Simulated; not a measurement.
WHCl2OF3: molecular dynamics (part 1 of 4)

The run: molecular dynamics of WHCl2OF3. Method and program: RKS PBE/def2-SVP.

It belongs to a series of runs on one base structure; here: dynamics from the start. Figures and captions count atoms from 1; the log counts them from 0 in places.

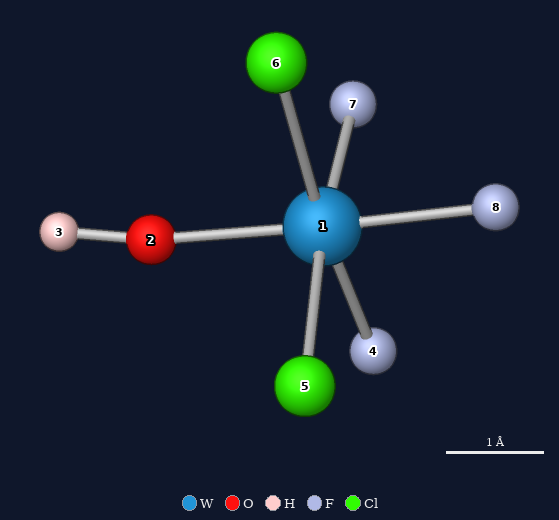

Fig. 1: The starting structure (ball-and-stick view, seen at a tilt; atoms are numbered from 1 in the order of the input). Sticks mark near contacts. Bond lengths as drawn: Cl–W 2.31 to 2.32 Å, F–W 1.87 to 1.88 Å, H–O 0.97 Å and O–W 1.85 Å.

### Key numbers

```json
{"quantity": "outcome", "value": "finished"}
{"quantity": "mean temperature over the second half", "value": "976 K"}
{"quantity": "trajectory", "value": "300 steps, 75 fs"}
{"quantity": "ensemble", "value": "nvt_nose_hoover"}
{"quantity": "temperature in the input", "value": "2000.0 K"}
{"quantity": "time step", "value": "0.25 fs"}
{"quantity": "potential energy (last step)", "value": "−37056.8375 eV"}
{"quantity": "mean-field energy (last step)", "value": "−37056.8375 eV"}
{"quantity": "largest force (length of the vector) (last step)", "value": "2.553 eV/Å"}
{"quantity": "hardware", "value": "2 threads of Arm Neoverse V1, 24 GiB of memory available, shared host"}
{"quantity": "wall time", "value": "19 min (CPU time 37 min)"}
{"quantity": "peak memory", "value": "0.19 GiB"}
```

So short a trajectory is not equilibrated. The temperature stays far from the 2000 K of the thermostat over the second half: the run isn't equilibrated.

### Input file
```yaml
crystal:
  periodic: [false, false, false]
  atoms:
    - { symbol: W, position_ang: [-0.08709, 0.01711, -0.007496] }
    - { symbol: O, position_ang: [-0.260681, -0.066514, 1.830857] }
    - { symbol: H, position_ang: [-0.536197, -0.137159, 2.759013] }
    - { symbol: F, position_ang: [1.791186, -0.030308, 0.078762] }
    - { symbol: Cl, position_ang: [-0.008432, 2.330485, -0.005693] }
    - { symbol: Cl, position_ang: [-2.390244, -0.048202, -0.27733] }
    - { symbol: F, position_ang: [-0.009055, -1.859794, -0.137842] }
    - { symbol: F, position_ang: [0.051012, 0.052982, -1.873172] }
basis:
  gaussian: { orbitals: def2-SVP }
hamiltonian:
  xc: pbe
md:
  timestep: 0.25
  n_steps: 300
  ensemble: nvt_nose_hoover
  temperature: 2000.0
  initial_velocities: maxwell_boltzmann
  seed: 717526
```

Launched with:
```bash
dft run input.yaml --threads 2 --pin off --max-ram 3072MiB --backend cpu --events-out ev --progress --plain --runs-dir out
```

### What the program printed
```
Engine: dft, aarch64-unknown-linux-gnu
Functional definition: PBE
  parameter kappa = 0.804
  parameter beta = 0.06672455060314922
  exchange = pbe_x(kappa = kappa, mu = beta*pi^2/3)
  correlation = pbe_c(beta = beta)
1342 factors; their error is unknown
mean field evaluation 1: about -37044.3490 eV, gradient 8.7e1 eV
mean field evaluation 2: about -36791.6480 eV, gradient 3.2e2 eV
mean field evaluation 4: about -37055.0184 eV, gradient 4.1e1 eV
mean field evaluation 8: about -37058.0414 eV, gradient 1.2e0 eV
mean field evaluation 16: about -37057.9657 eV, gradient 1.0e-2 eV
mean field -37057.96567712 eV, -1361.8551198429 hartree, gradient 6.1e-5 eV, S^2 0.000000; 0 other end points of the search recorded, 0 dependent functions left out
the calculation of the forces begins
reference -37057.96574838 eV, -1361.8551224615 hartree; 42, 42 occupied and 87, 87 virtual orbitals, 1342 factors
md step     0: t =     0.00 fs  T =  2000.0 K  F+E_penalty+E_count = -37057.96567712 eV  E_kin = 1.551120 eV  conserved = -37056.41455713 eV  (34 SCF iters)
these checks for a lower state are left out or cut short: starts, cluster_reference, orbital_swaps, neighbouring_geometries, increment
1342 factors; their error is unknown
mean field -37057.96526114 eV, -1361.8551045558 hartree, gradient 9.6e-6 eV, S^2 0.000000; 0 other end points of the search recorded, 0 dependent functions left out
the calculation of the forces begins
reference -37057.96533241 eV, -1361.8551071749 hartree; 42, 42 occupied and 87, 87 virtual orbitals, 1342 factors
md step     1: t =     0.25 fs  T =  1999.5 K  F+E_penalty+E_count = -37057.96526114 eV  E_kin = 1.550704 eV  conserved = -37056.41455678 eV  (34 SCF iters)
[... from here on the SCF iterations and repeated set-up lines of each step are left out, up to the last step ...]
md step     2: t =     0.50 fs  T =  1997.7 K  F+E_penalty+E_count = -37057.96392219 eV  E_kin = 1.549367 eV  conserved = -37056.41455485 eV  (34 SCF iters)
md step     3: t =     0.75 fs  T =  1994.9 K  F+E_penalty+E_count = -37057.96169158 eV  E_kin = 1.547140 eV  conserved = -37056.41455155 eV  (34 SCF iters)
md step     4: t =     1.00 fs  T =  1990.9 K  F+E_penalty+E_count = -37057.95862214 eV  E_kin = 1.544075 eV  conserved = -37056.41454722 eV  (34 SCF iters)
md step     5: t =     1.25 fs  T =  1986.0 K  F+E_penalty+E_count = -37057.95478228 eV  E_kin = 1.540240 eV  conserved = -37056.41454251 eV  (34 SCF iters)
md step     6: t =     1.50 fs  T =  1980.1 K  F+E_penalty+E_count = -37057.95024699 eV  E_kin = 1.535710 eV  conserved = -37056.41453800 eV  (34 SCF iters)
md step     7: t =     1.75 fs  T =  1973.5 K  F+E_penalty+E_count = -37057.94508843 eV  E_kin = 1.530555 eV  conserved = -37056.41453424 eV  (34 SCF iters)
md step     8: t =     2.00 fs  T =  1966.1 K  F+E_penalty+E_count = -37057.93936677 eV  E_kin = 1.524837 eV  conserved = -37056.41453179 eV  (34 SCF iters)
md step     9: t =     2.25 fs  T =  1958.1 K  F+E_penalty+E_count = -37057.93312220 eV  E_kin = 1.518594 eV  conserved = -37056.41453080 eV  (34 SCF iters)
md step    10: t =     2.50 fs  T =  1949.4 K  F+E_penalty+E_count = -37057.92637094 eV  E_kin = 1.511844 eV  conserved = -37056.41453142 eV  (34 SCF iters)
md step    11: t =     2.75 fs  T =  1940.0 K  F+E_penalty+E_count = -37057.91910438 eV  E_kin = 1.504577 eV  conserved = -37056.41453384 eV  (34 SCF iters)
md step    12: t =     3.00 fs  T =  1929.9 K  F+E_penalty+E_count = -37057.91129064 eV  E_kin = 1.496763 eV  conserved = -37056.41453683 eV  (34 SCF iters)
md step    13: t =     3.25 fs  T =  1919.1 K  F+E_penalty+E_count = -37057.90288345 eV  E_kin = 1.488355 eV  conserved = -37056.41454029 eV  (34 SCF iters)
md step    14: t =     3.50 fs  T =  1907.4 K  F+E_penalty+E_count = -37057.89382884 eV  E_kin = 1.479301 eV  conserved = -37056.41454345 eV  (34 SCF iters)
md step    15: t =     3.75 fs  T =  1894.8 K  F+E_penalty+E_count = -37057.88407589 eV  E_kin = 1.469550 eV  conserved = -37056.41454622 eV  (34 SCF iters)
md step    16: t =     4.00 fs  T =  1881.3 K  F+E_penalty+E_count = -37057.87358400 eV  E_kin = 1.459062 eV  conserved = -37056.41454760 eV  (34 SCF iters)
md step    17: t =     4.25 fs  T =  1866.8 K  F+E_penalty+E_count = -37057.86233171 eV  E_kin = 1.447817 eV  conserved = -37056.41454752 eV  (34 SCF iters)
md step    18: t =     4.50 fs  T =  1851.3 K  F+E_penalty+E_count = -37057.85032026 eV  E_kin = 1.435815 eV  conserved = -37056.41454594 eV  (34 SCF iters)
md step    19: t =     4.75 fs  T =  1834.9 K  F+E_penalty+E_count = -37057.83757490 eV  E_kin = 1.423082 eV  conserved = -37056.41454297 eV  (35 SCF iters)
md step    20: t =     5.00 fs  T =  1817.6 K  F+E_penalty+E_count = -37057.82414330 eV  E_kin = 1.409664 eV  conserved = -37056.41453891 eV  (34 SCF iters)
md step    21: t =     5.25 fs  T =  1799.5 K  F+E_penalty+E_count = -37057.81009103 eV  E_kin = 1.395629 eV  conserved = -37056.41453407 eV  (34 SCF iters)
md step    22: t =     5.50 fs  T =  1780.7 K  F+E_penalty+E_count = -37057.79549564 eV  E_kin = 1.381052 eV  conserved = -37056.41452901 eV  (34 SCF iters)
md step    23: t =     5.75 fs  T =  1761.3 K  F+E_penalty+E_count = -37057.78043904 eV  E_kin = 1.366016 eV  conserved = -37056.41452406 eV  (34 SCF iters)
md step    24: t =     6.00 fs  T =  1741.4 K  F+E_penalty+E_count = -37057.76500058 eV  E_kin = 1.350599 eV  conserved = -37056.41451974 eV  (34 SCF iters)
md step    25: t =     6.25 fs  T =  1721.2 K  F+E_penalty+E_count = -37057.74924992 eV  E_kin = 1.334871 eV  conserved = -37056.41451636 eV  (34 SCF iters)
md step    26: t =     6.50 fs  T =  1700.6 K  F+E_penalty+E_count = -37057.73324186 eV  E_kin = 1.318886 eV  conserved = -37056.41451428 eV  (34 SCF iters)
md step    27: t =     6.75 fs  T =  1679.7 K  F+E_penalty+E_count = -37057.71701215 eV  E_kin = 1.302681 eV  conserved = -37056.41451336 eV  (34 SCF iters)
md step    28: t =     7.00 fs  T =  1658.5 K  F+E_penalty+E_count = -37057.70057661 eV  E_kin = 1.286271 eV  conserved = -37056.41451367 eV  (34 SCF iters)
md step    29: t =     7.25 fs  T =  1637.1 K  F+E_penalty+E_count = -37057.68393132 eV  E_kin = 1.269652 eV  conserved = -37056.41451504 eV  (34 SCF iters)
md step    30: t =     7.50 fs  T =  1615.4 K  F+E_penalty+E_count = -37057.66705549 eV  E_kin = 1.252805 eV  conserved = -37056.41451716 eV  (34 SCF iters)
md step    31: t =     7.75 fs  T =  1593.3 K  F+E_penalty+E_count = -37057.64991613 eV  E_kin = 1.235696 eV  conserved = -37056.41451951 eV  (34 SCF iters)
md step    32: t =     8.00 fs  T =  1570.8 K  F+E_penalty+E_count = -37057.63247479 eV  E_kin = 1.218288 eV  conserved = -37056.41452196 eV  (34 SCF iters)
md step    33: t =     8.25 fs  T =  1548.0 K  F+E_penalty+E_count = -37057.61469375 eV  E_kin = 1.200544 eV  conserved = -37056.41452385 eV  (34 SCF iters)
md step    34: t =     8.50 fs  T =  1524.6 K  F+E_penalty+E_count = -37057.59654407 eV  E_kin = 1.182435 eV  conserved = -37056.41452483 eV  (34 SCF iters)
md step    35: t =     8.75 fs  T =  1500.8 K  F+E_penalty+E_count = -37057.57801189 eV  E_kin = 1.163947 eV  conserved = -37056.41452453 eV  (34 SCF iters)
md step    36: t =     9.00 fs  T =  1476.5 K  F+E_penalty+E_count = -37057.55910367 eV  E_kin = 1.145088 eV  conserved = -37056.41452278 eV  (34 SCF iters)
md step    37: t =     9.25 fs  T =  1451.7 K  F+E_penalty+E_count = -37057.53984889 eV  E_kin = 1.125887 eV  conserved = -37056.41451953 eV  (34 SCF iters)
md step    38: t =     9.50 fs  T =  1426.6 K  F+E_penalty+E_count = -37057.52030047 eV  E_kin = 1.106396 eV  conserved = -37056.41451531 eV  (34 SCF iters)
md step    39: t =     9.75 fs  T =  1401.2 K  F+E_penalty+E_count = -37057.50053039 eV  E_kin = 1.086687 eV  conserved = -37056.41450997 eV  (34 SCF iters)
md step    40: t =    10.00 fs  T =  1375.6 K  F+E_penalty+E_count = -37057.48062535 eV  E_kin = 1.066847 eV  conserved = -37056.41450436 eV  (35 SCF iters)
md step    41: t =    10.25 fs  T =  1349.9 K  F+E_penalty+E_count = -37057.46067692 eV  E_kin = 1.046966 eV  conserved = -37056.41449866 eV  (34 SCF iters)
md step    42: t =    10.50 fs  T =  1324.4 K  F+E_penalty+E_count = -37057.44077380 eV  E_kin = 1.027133 eV  conserved = -37056.41449393 eV  (34 SCF iters)
md step    43: t =    10.75 fs  T =  1299.0 K  F+E_penalty+E_count = -37057.42099107 eV  E_kin = 1.007422 eV  conserved = -37056.41449044 eV  (34 SCF iters)
md step    44: t =    11.00 fs  T =  1273.8 K  F+E_penalty+E_count = -37057.40138368 eV  E_kin = 0.987888 eV  conserved = -37056.41448863 eV  (34 SCF iters)
md step    45: t =    11.25 fs  T =  1248.9 K  F+E_penalty+E_count = -37057.38198122 eV  E_kin = 0.968560 eV  conserved = -37056.41448847 eV  (34 SCF iters)
md step    46: t =    11.50 fs  T =  1224.2 K  F+E_penalty+E_count = -37057.36278720 eV  E_kin = 0.949442 eV  conserved = -37056.41448979 eV  (34 SCF iters)
md step    47: t =    11.75 fs  T =  1199.8 K  F+E_penalty+E_count = -37057.34378172 eV  E_kin = 0.930515 eV  conserved = -37056.41449219 eV  (34 SCF iters)
md step    48: t =    12.00 fs  T =  1175.6 K  F+E_penalty+E_count = -37057.32492757 eV  E_kin = 0.911742 eV  conserved = -37056.41449515 eV  (34 SCF iters)
md step    49: t =    12.25 fs  T =  1151.5 K  F+E_penalty+E_count = -37057.30617862 eV  E_kin = 0.893076 eV  conserved = -37056.41449804 eV  (34 SCF iters)
md step    50: t =    12.50 fs  T =  1127.5 K  F+E_penalty+E_count = -37057.28748956 eV  E_kin = 0.874474 eV  conserved = -37056.41450060 eV  (34 SCF iters)
md step    51: t =    12.75 fs  T =  1103.6 K  F+E_penalty+E_count = -37057.26882349 eV  E_kin = 0.855899 eV  conserved = -37056.41450170 eV  (34 SCF iters)
md step    52: t =    13.00 fs  T =  1079.6 K  F+E_penalty+E_count = -37057.25016141 eV  E_kin = 0.837333 eV  conserved = -37056.41450159 eV  (34 SCF iters)
md step    53: t =    13.25 fs  T =  1055.7 K  F+E_penalty+E_count = -37057.23150500 eV  E_kin = 0.818776 eV  conserved = -37056.41450005 eV  (34 SCF iters)
md step    54: t =    13.50 fs  T =  1031.8 K  F+E_penalty+E_count = -37057.21287876 eV  E_kin = 0.800253 eV  conserved = -37056.41449702 eV  (34 SCF iters)
md step    55: t =    13.75 fs  T =  1008.1 K  F+E_penalty+E_count = -37057.19432913 eV  E_kin = 0.781810 eV  conserved = -37056.41449302 eV  (34 SCF iters)
md step    56: t =    14.00 fs  T =   984.5 K  F+E_penalty+E_count = -37057.17591961 eV  E_kin = 0.763511 eV  conserved = -37056.41448826 eV  (34 SCF iters)
md step    57: t =    14.25 fs  T =   961.1 K  F+E_penalty+E_count = -37057.15772539 eV  E_kin = 0.745429 eV  conserved = -37056.41448327 eV  (34 SCF iters)
md step    58: t =    14.50 fs  T =   938.2 K  F+E_penalty+E_count = -37057.13982604 eV  E_kin = 0.727645 eV  conserved = -37056.41447848 eV  (34 SCF iters)
md step    59: t =    14.75 fs  T =   915.8 K  F+E_penalty+E_count = -37057.12229836 eV  E_kin = 0.710233 eV  conserved = -37056.41447443 eV  (34 SCF iters)
md step    60: t =    15.00 fs  T =   893.9 K  F+E_penalty+E_count = -37057.10520907 eV  E_kin = 0.693262 eV  conserved = -37056.41447121 eV  (34 SCF iters)
md step    61: t =    15.25 fs  T =   872.6 K  F+E_penalty+E_count = -37057.08861002 eV  E_kin = 0.676781 eV  conserved = -37056.41446918 eV  (35 SCF iters)
md step    62: t =    15.50 fs  T =   852.1 K  F+E_penalty+E_count = -37057.07253362 eV  E_kin = 0.660824 eV  conserved = -37056.41446831 eV  (34 SCF iters)
md step    63: t =    15.75 fs  T =   832.2 K  F+E_penalty+E_count = -37057.05699178 eV  E_kin = 0.645402 eV  conserved = -37056.41446891 eV  (34 SCF iters)
md step    64: t =    16.00 fs  T =   813.0 K  F+E_penalty+E_count = -37057.04197540 eV  E_kin = 0.630506 eV  conserved = -37056.41447078 eV  (34 SCF iters)
md step    65: t =    16.25 fs  T =   794.4 K  F+E_penalty+E_count = -37057.02745705 eV  E_kin = 0.616109 eV  conserved = -37056.41447337 eV  (34 SCF iters)
md step    66: t =    16.50 fs  T =   776.4 K  F+E_penalty+E_count = -37057.01339600 eV  E_kin = 0.602171 eV  conserved = -37056.41447640 eV  (34 SCF iters)
md step    67: t =    16.75 fs  T =   759.0 K  F+E_penalty+E_count = -37056.99974395 eV  E_kin = 0.588643 eV  conserved = -37056.41447952 eV  (34 SCF iters)
md step    68: t =    17.00 fs  T =   742.0 K  F+E_penalty+E_count = -37056.98645182 eV  E_kin = 0.575478 eV  conserved = -37056.41448224 eV  (34 SCF iters)
md step    69: t =    17.25 fs  T =   725.5 K  F+E_penalty+E_count = -37056.97347730 eV  E_kin = 0.562633 eV  conserved = -37056.41448412 eV  (34 SCF iters)
md step    70: t =    17.50 fs  T =   709.3 K  F+E_penalty+E_count = -37056.96079155 eV  E_kin = 0.550079 eV  conserved = -37056.41448481 eV  (34 SCF iters)
md step    71: t =    17.75 fs  T =   693.4 K  F+E_penalty+E_count = -37056.94838450 eV  E_kin = 0.537806 eV  conserved = -37056.41448412 eV  (34 SCF iters)
md step    72: t =    18.00 fs  T =   678.0 K  F+E_penalty+E_count = -37056.93626803 eV  E_kin = 0.525828 eV  conserved = -37056.41448200 eV  (34 SCF iters)
md step    73: t =    18.25 fs  T =   663.0 K  F+E_penalty+E_count = -37056.92447620 eV  E_kin = 0.514176 eV  conserved = -37056.41447848 eV  (34 SCF iters)
md step    74: t =    18.50 fs  T =   648.4 K  F+E_penalty+E_count = -37056.91306307 eV  E_kin = 0.502905 eV  conserved = -37056.41447424 eV  (34 SCF iters)
md step    75: t =    18.75 fs  T =   634.5 K  F+E_penalty+E_count = -37056.90209607 eV  E_kin = 0.492082 eV  conserved = -37056.41446962 eV  (34 SCF iters)
md step    76: t =    19.00 fs  T =   621.2 K  F+E_penalty+E_count = -37056.89164863 eV  E_kin = 0.481780 eV  conserved = -37056.41446524 eV  (33 SCF iters)
md step    77: t =    19.25 fs  T =   608.7 K  F+E_penalty+E_count = -37056.88179066 eV  E_kin = 0.472068 eV  conserved = -37056.41446165 eV  (34 SCF iters)
md step    78: t =    19.50 fs  T =   597.0 K  F+E_penalty+E_count = -37056.87257944 eV  E_kin = 0.463002 eV  conserved = -37056.41445950 eV  (34 SCF iters)
md step    79: t =    19.75 fs  T =   586.2 K  F+E_penalty+E_count = -37056.86405125 eV  E_kin = 0.454619 eV  conserved = -37056.41445883 eV  (34 SCF iters)
md step    80: t =    20.00 fs  T =   576.3 K  F+E_penalty+E_count = -37056.85621712 eV  E_kin = 0.446930 eV  conserved = -37056.41445987 eV  (34 SCF iters)
md step    81: t =    20.25 fs  T =   567.2 K  F+E_penalty+E_count = -37056.84906090 eV  E_kin = 0.439919 eV  conserved = -37056.41446247 eV  (34 SCF iters)
md step    82: t =    20.50 fs  T =   559.0 K  F+E_penalty+E_count = -37056.84254168 eV  E_kin = 0.433546 eV  conserved = -37056.41446626 eV  (35 SCF iters)
md step    83: t =    20.75 fs  T =   551.5 K  F+E_penalty+E_count = -37056.83659974 eV  E_kin = 0.427751 eV  conserved = -37056.41447070 eV  (34 SCF iters)
md step    84: t =    21.00 fs  T =   544.7 K  F+E_penalty+E_count = -37056.83116481 eV  E_kin = 0.422465 eV  conserved = -37056.41447520 eV  (34 SCF iters)
md step    85: t =    21.25 fs  T =   538.5 K  F+E_penalty+E_count = -37056.82616561 eV  E_kin = 0.417617 eV  conserved = -37056.41447917 eV  (34 SCF iters)
md step    86: t =    21.50 fs  T =   532.7 K  F+E_penalty+E_count = -37056.82153892 eV  E_kin = 0.413145 eV  conserved = -37056.41448201 eV  (34 SCF iters)
md step    87: t =    21.75 fs  T =   527.4 K  F+E_penalty+E_count = -37056.81723776 eV  E_kin = 0.409003 eV  conserved = -37056.41448366 eV  (34 SCF iters)
md step    88: t =    22.00 fs  T =   522.4 K  F+E_penalty+E_count = -37056.81323557 eV  E_kin = 0.405162 eV  conserved = -37056.41448380 eV  (34 SCF iters)
md step    89: t =    22.25 fs  T =   517.8 K  F+E_penalty+E_count = -37056.80952913 eV  E_kin = 0.401622 eV  conserved = -37056.41448260 eV  (34 SCF iters)
md step    90: t =    22.50 fs  T =   513.7 K  F+E_penalty+E_count = -37056.80613699 eV  E_kin = 0.398399 eV  conserved = -37056.41448028 eV  (34 SCF iters)
md step    91: t =    22.75 fs  T =   510.0 K  F+E_penalty+E_count = -37056.80309587 eV  E_kin = 0.395530 eV  conserved = -37056.41447713 eV  (34 SCF iters)
md step    92: t =    23.00 fs  T =   506.8 K  F+E_penalty+E_count = -37056.80045519 eV  E_kin = 0.393065 eV  conserved = -37056.41447382 eV  (34 SCF iters)
md step    93: t =    23.25 fs  T =   504.2 K  F+E_penalty+E_count = -37056.79826923 eV  E_kin = 0.391057 eV  conserved = -37056.41447053 eV  (34 SCF iters)
md step    94: t =    23.50 fs  T =   502.3 K  F+E_penalty+E_count = -37056.79659066 eV  E_kin = 0.389559 eV  conserved = -37056.41446782 eV  (34 SCF iters)
md step    95: t =    23.75 fs  T =   501.1 K  F+E_penalty+E_count = -37056.79546308 eV  E_kin = 0.388615 eV  conserved = -37056.41446603 eV  (34 SCF iters)
md step    96: t =    24.00 fs  T =   500.6 K  F+E_penalty+E_count = -37056.79491535 eV  E_kin = 0.388252 eV  conserved = -37056.41446540 eV  (34 SCF iters)
md step    97: t =    24.25 fs  T =   500.9 K  F+E_penalty+E_count = -37056.79495755 eV  E_kin = 0.388482 eV  conserved = -37056.41446606 eV  (34 SCF iters)
md step    98: t =    24.50 fs  T =   502.0 K  F+E_penalty+E_count = -37056.79557883 eV  E_kin = 0.389293 eV  conserved = -37056.41446793 eV  (34 SCF iters)
md step    99: t =    24.75 fs  T =   503.7 K  F+E_penalty+E_count = -37056.79674759 eV  E_kin = 0.390656 eV  conserved = -37056.41447069 eV  (34 SCF iters)
md step   100: t =    25.00 fs  T =   506.1 K  F+E_penalty+E_count = -37056.79841479 eV  E_kin = 0.392520 eV  conserved = -37056.41447468 eV  (34 SCF iters)
md step   101: t =    25.25 fs  T =   509.1 K  F+E_penalty+E_count = -37056.80051657 eV  E_kin = 0.394823 eV  conserved = -37056.41447916 eV  (34 SCF iters)
md step   102: t =    25.50 fs  T =   512.5 K  F+E_penalty+E_count = -37056.80298176 eV  E_kin = 0.397495 eV  conserved = -37056.41448366 eV  (34 SCF iters)
md step   103: t =    25.75 fs  T =   516.4 K  F+E_penalty+E_count = -37056.80573820 eV  E_kin = 0.400464 eV  conserved = -37056.41448733 eV  (35 SCF iters)
md step   104: t =    26.00 fs  T =   520.5 K  F+E_penalty+E_count = -37056.80872239 eV  E_kin = 0.403667 eV  conserved = -37056.41449099 eV  (34 SCF iters)
md step   105: t =    26.25 fs  T =   524.8 K  F+E_penalty+E_count = -37056.81188223 eV  E_kin = 0.407053 eV  conserved = -37056.41449293 eV  (34 SCF iters)
md step   106: t =    26.50 fs  T =   529.4 K  F+E_penalty+E_count = -37056.81518731 eV  E_kin = 0.410591 eV  conserved = -37056.41449366 eV  (34 SCF iters)
md step   107: t =    26.75 fs  T =   534.2 K  F+E_penalty+E_count = -37056.81862910 eV  E_kin = 0.414273 eV  conserved = -37056.41449264 eV  (34 SCF iters)
md step   108: t =    27.00 fs  T =   539.1 K  F+E_penalty+E_count = -37056.82222365 eV  E_kin = 0.418115 eV  conserved = -37056.41449046 eV  (34 SCF iters)
md step   109: t =    27.25 fs  T =   544.3 K  F+E_penalty+E_count = -37056.82600733 eV  E_kin = 0.422154 eV  conserved = -37056.41448713 eV  (34 SCF iters)
md step   110: t =    27.50 fs  T =   549.9 K  F+E_penalty+E_count = -37056.83003247 eV  E_kin = 0.426442 eV  conserved = -37056.41448332 eV  (34 SCF iters)
md step   111: t =    27.75 fs  T =   555.8 K  F+E_penalty+E_count = -37056.83435854 eV  E_kin = 0.431037 eV  conserved = -37056.41447966 eV  (34 SCF iters)
md step   112: t =    28.00 fs  T =   562.2 K  F+E_penalty+E_count = -37056.83904275 eV  E_kin = 0.435997 eV  conserved = -37056.41447672 eV  (34 SCF iters)
md step   113: t =    28.25 fs  T =   569.1 K  F+E_penalty+E_count = -37056.84413065 eV  E_kin = 0.441366 eV  conserved = -37056.41447508 eV  (34 SCF iters)
```
